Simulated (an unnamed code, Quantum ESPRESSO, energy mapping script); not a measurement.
**Spin model of CrTe in the zinc-blende structure from collinear orders**

How strongly do the moments of CrTe in the zinc-blende structure couple under PBE+U (3.85 eV), QE, GBRV? The plan is to run several orders and fit a Heisenberg model.

Calculated with Quantum ESPRESSO 7.5; PBE with U = 3.85 eV on Cr d, ortho-atomic projectors; plane waves, U on orthogonalised atomic orbitals unless named otherwise, collinear spin, no spin–orbit coupling.

## (1) Set-up

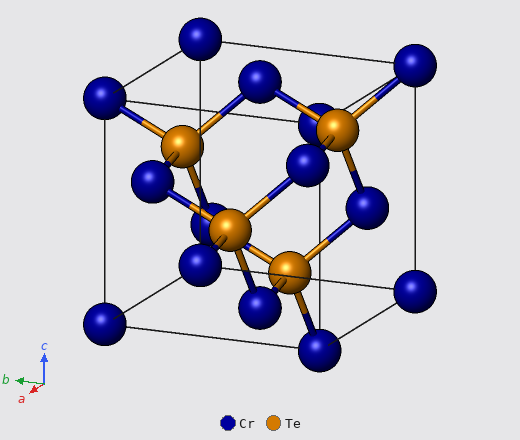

The cell as given, from a free direction (chromium blue, tellurium orange). This picture shows the conventional cell, with its axes. Bonds to atoms that aren't drawn are left out. Some periodic images of atoms are drawn too.

This cell was built for the study (zincblende prototype, lattice guessed from radii), not taken from an experiment; the compound need not form in this structure.

The cell was relaxed beforehand in the unnamed code under PBEsol with U = 3.68 eV on Cr d, ortho-atomic projectors, from parallel moments.

A Hubbard U penalises fractional filling of the shell. It raises the cost of virtual hops to the neighbours, so couplings that rest on such hops usually weaken. These runs use Quantum ESPRESSO.

## (2) Run 1 (parallel; cell A, 4 atoms)

The parallel order is the zero of energy for this cell and mesh.

The potential files are GBRV's for PBE; pw.x takes the functional from them.

Contents of pw.in:

```
&control
  calculation = 'scf'
  prefix = 'pw'
  outdir = './tmp/'
  pseudo_dir = './pseudo/'
  verbosity = 'low'
/
&system
  ibrav = 0
  nat = 4
  ntyp = 2
  ecutwfc = 45
  ecutrho = 360
  nbnd = 35
  occupations = 'smearing'
  smearing = 'fd'
  degauss = 0.00367493
  nspin = 2
  starting_magnetization(1) = 0.2143
/
&electrons
  conv_thr = 1.0e-08
  electron_maxstep = 4
  mixing_beta = 0.3
  mixing_mode = 'plain'
/
ATOMIC_SPECIES
  Cr 51.9961 Cr.upf
  Te 127.6000 Te.upf
CELL_PARAMETERS angstrom
  0.00000000 -3.13401183 -3.13401183
  -3.13401183 0.00000000 -3.13401183
  3.13401183 3.13401183 -6.26802366
ATOMIC_POSITIONS crystal
  Cr 0.50000000 0.50000000 0.50000000
  Cr 0.00000000 0.00000000 0.00000000
  Te 0.12500000 0.12500000 0.62500000
  Te 0.62500000 0.62500000 0.12500000
K_POINTS automatic
  8 8 8 0 0 0
HUBBARD {ortho-atomic}
U Cr-3d 3.85
```

Command:

```
$ OMP_NUM_THREADS=1 mpirun -n 8 pw.x -nk 8 -in pw.in > pw.out
```

Output:

```text
Program PWSCF v.7.5 starts
[...]
unit-cell volume          =     830.9186 (a.u.)^3
     number of atoms/cell      =            4
[...]
number of electrons       =        40.00
     number of Kohn-Sham states=           35
     kinetic-energy cutoff     =      45.0000  Ry
     charge density cutoff     =     360.0000  Ry
     scf convergence threshold =      1.0E-08
[...]
Exchange-correlation= SLA  PW   PBE  PBE
[...]
Hubbard projectors: ortho-atomic
     Hubbard parameters of DFT+U (Dudarev formulation) in eV:
[...]
atomic species   magnetization
[...]
6 Sym. Ops. (no inversion) found
[...]
number of k points=    65  Fermi-Dirac smearing, width (Ry)=  0.0037
[...]
Number of occupied Hubbard levels =    6.8000
     Atomic wfc used for Hubbard projectors are orthogonalized
[...]
iteration #  1     ecut=    45.00 Ry     beta= 0.30
[...]
Number of occupied Hubbard levels =    7.6040
[...]
total energy              =    -403.16344971 Ry
     estimated scf accuracy    <       1.81030245 Ry
     total magnetization       =     7.85 Bohr mag/cell
     absolute magnetization    =     8.05 Bohr mag/cell
     iteration #  2     ecut=    45.00 Ry     beta= 0.30
[...]
total energy              =    -403.65819234 Ry
     estimated scf accuracy    <       0.39860418 Ry
     total magnetization       =     8.00 Bohr mag/cell
     absolute magnetization    =     9.35 Bohr mag/cell
     iteration #  3     ecut=    45.00 Ry     beta= 0.30
[...]
total energy              =    -403.72643083 Ry
     estimated scf accuracy    <       0.06207170 Ry
     total magnetization       =     8.00 Bohr mag/cell
     absolute magnetization    =     9.15 Bohr mag/cell
     iteration #  4     ecut=    45.00 Ry     beta= 0.30
[...]
total energy              =    -403.74064000 Ry
     estimated scf accuracy    <       0.00689508 Ry
     total magnetization       =     8.00 Bohr mag/cell
     absolute magnetization    =     9.32 Bohr mag/cell
     End of self-consistent calculation
     convergence NOT achieved after   4 iterations: stopping
=------------------------------------------------------------------------------=
   JOB DONE.
=------------------------------------------------------------------------------=
```

Elapsed: 19 s, on 8 MPI ranks of Arm Neoverse V2, shared host; peak memory 1.6 GiB.

No converged result was reached; the numbers in the log don't describe the system.

The fault put into the input: too few SCF iterations.

## (3) Parallel start in cell B (4 atoms)

The parallel order again, as the reference for this cell.

pw.in, as its differences from that of step 2:

```diff
@@ -31,4 +31,4 @@
   0.00000000 -3.13401183 -3.13401183
-  -3.13401183 0.00000000 -3.13401183
-  3.13401183 3.13401183 -6.26802366
+  0.00000000 3.13401183 -3.13401183
+  6.26802366 0.00000000 0.00000000
 ATOMIC_POSITIONS crystal
@@ -36,6 +36,6 @@
   Cr 0.00000000 0.00000000 0.00000000
-  Te 0.12500000 0.12500000 0.62500000
-  Te 0.62500000 0.62500000 0.12500000
+  Te 0.00000000 0.50000000 0.75000000
+  Te 0.50000000 0.00000000 0.25000000
 K_POINTS automatic
-  8 8 8 0 0 0
+  7 7 5 0 0 0
 HUBBARD {ortho-atomic}
```

Output:

```text
[banner, memory and clock lines left out]
Program PWSCF v.7.5 starts
[...]
unit-cell volume          =     830.9186 (a.u.)^3
     number of atoms/cell      =            4
[...]
number of electrons       =        40.00
     number of Kohn-Sham states=           35
     kinetic-energy cutoff     =      45.0000  Ry
     charge density cutoff     =     360.0000  Ry
     scf convergence threshold =      1.0E-08
[...]
Exchange-correlation= SLA  PW   PBE  PBE
[...]
Hubbard projectors: ortho-atomic
     Hubbard parameters of DFT+U (Dudarev formulation) in eV:
[...]
atomic species   magnetization
[...]
8 Sym. Ops. (no inversion) found
[...]
number of k points=    30  Fermi-Dirac smearing, width (Ry)=  0.0037
[...]
Number of occupied Hubbard levels =    6.8000
     Atomic wfc used for Hubbard projectors are orthogonalized
[...]
iteration #  1     ecut=    45.00 Ry     beta= 0.30
[...]
Number of occupied Hubbard levels =    7.6063
[...]
total energy              =    -403.16701424 Ry
     estimated scf accuracy    <       1.80231589 Ry
     total magnetization       =     7.87 Bohr mag/cell
     absolute magnetization    =     8.06 Bohr mag/cell
     iteration #  2     ecut=    45.00 Ry     beta= 0.30
[...]
total energy              =    -403.65898525 Ry
     estimated scf accuracy    <       0.39371225 Ry
     total magnetization       =     8.00 Bohr mag/cell
     absolute magnetization    =     9.35 Bohr mag/cell
     iteration #  3     ecut=    45.00 Ry     beta= 0.30
[...]
total energy              =    -403.72676647 Ry
     estimated scf accuracy    <       0.06186904 Ry
     total magnetization       =     8.00 Bohr mag/cell
     absolute magnetization    =     9.15 Bohr mag/cell
     iteration #  4     ecut=    45.00 Ry     beta= 0.30
[...]
total energy              =    -403.74072180 Ry
     estimated scf accuracy    <       0.00682642 Ry
     total magnetization       =     8.00 Bohr mag/cell
     absolute magnetization    =     9.31 Bohr mag/cell
     End of self-consistent calculation
     convergence NOT achieved after   4 iterations: stopping
```

It took 10 s on 8 MPI ranks; peak memory 1.3 GiB.

The run stopped without converging, so none of its numbers is a property of the system.

The fault put into the input: too few SCF iterations.

## (4) Order 3: parallel, cell C of 6 atoms

The parallel order again, as the reference for this cell.

Contents of pw.in:

```
&control
  calculation = 'scf'
  prefix = 'pw'
  outdir = './tmp/'
  pseudo_dir = './pseudo/'
  verbosity = 'low'
/
&system
  ibrav = 0
  nat = 6
  ntyp = 2
  ecutwfc = 45
  ecutrho = 360
  nbnd = 50
  occupations = 'smearing'
  smearing = 'fd'
  degauss = 0.00367493
  nspin = 2
  starting_magnetization(1) = 0.2143
/
&electrons
  conv_thr = 1.5e-08
  electron_maxstep = 4
  mixing_beta = 0.3
  mixing_mode = 'plain'
/
ATOMIC_SPECIES
  Cr 51.9961 Cr.upf
  Te 127.6000 Te.upf
CELL_PARAMETERS angstrom
  0.00000000 3.13401183 3.13401183
  -3.13401183 0.00000000 -3.13401183
  -6.26802366 -6.26802366 6.26802366
ATOMIC_POSITIONS crystal
  Cr 0.00000000 0.00000000 0.00000000
  Cr 0.33333333 0.66666667 0.66666667
  Cr 0.66666667 0.33333333 0.33333333
  Te 0.33333333 0.66666667 0.91666667
  Te 0.66666667 0.33333333 0.58333333
  Te 0.00000000 0.00000000 0.25000000
K_POINTS automatic
  8 8 3 0 0 0
HUBBARD {ortho-atomic}
U Cr-3d 3.85
```

Output:

```text
[banner, memory and clock lines left out]
Program PWSCF v.7.5 starts
[...]
unit-cell volume          =    1246.3779 (a.u.)^3
     number of atoms/cell      =            6
[...]
number of electrons       =        60.00
     number of Kohn-Sham states=           50
     kinetic-energy cutoff     =      45.0000  Ry
     charge density cutoff     =     360.0000  Ry
     scf convergence threshold =      1.5E-08
[...]
estimated scf accuracy    <       0.09356815 Ry
     total magnetization       =    12.00 Bohr mag/cell
     absolute magnetization    =    13.74 Bohr mag/cell
     iteration #  4     ecut=    45.00 Ry     beta= 0.30
[...]
total energy              =    -605.60928824 Ry
     estimated scf accuracy    <       0.01116986 Ry
     total magnetization       =    12.00 Bohr mag/cell
     absolute magnetization    =    13.97 Bohr mag/cell
     End of self-consistent calculation
     convergence NOT achieved after   4 iterations: stopping
```

The job ended after 21 s (8 MPI ranks; peak memory 1.6 GiB).

The run stopped without converging, so none of its numbers is a property of the system.

The fault put into the input: too few SCF iterations.

## (5) Mapping onto a Heisenberg model

Each energy difference is a sum of couplings weighted by the pairs that the order reverses. A few near shells are fitted to the differences by least squares. Energies are those extrapolated to zero occupation width, not the free energies F.

No pair of orders in one cell converged with its signs kept, so no coupling can be fitted.

## (6) Results

| Item | Value |
| --- | --- |
| couplings | not obtained |

In words: The runs did not converge or finish, so there are no energies to compare. The fault in the inputs: too few SCF iterations.

[Logs and program files are shortened in this print: banners, set-up blocks, solver, clock and traceback lines can be left out without a mark of their own.]

[Logs are printed without paths, hosts, clocks, repeated set-up lines and the standing remarks that a program may print on its own settings, such as how far it seeks lower states.]

[Hosts, paths, dates, database ids (printed as entryN), source tags and the programs' standing remarks are cut or masked in the printed files.]

[Where a cell is said to come from a database of computed structures, the database is the Materials Project.]
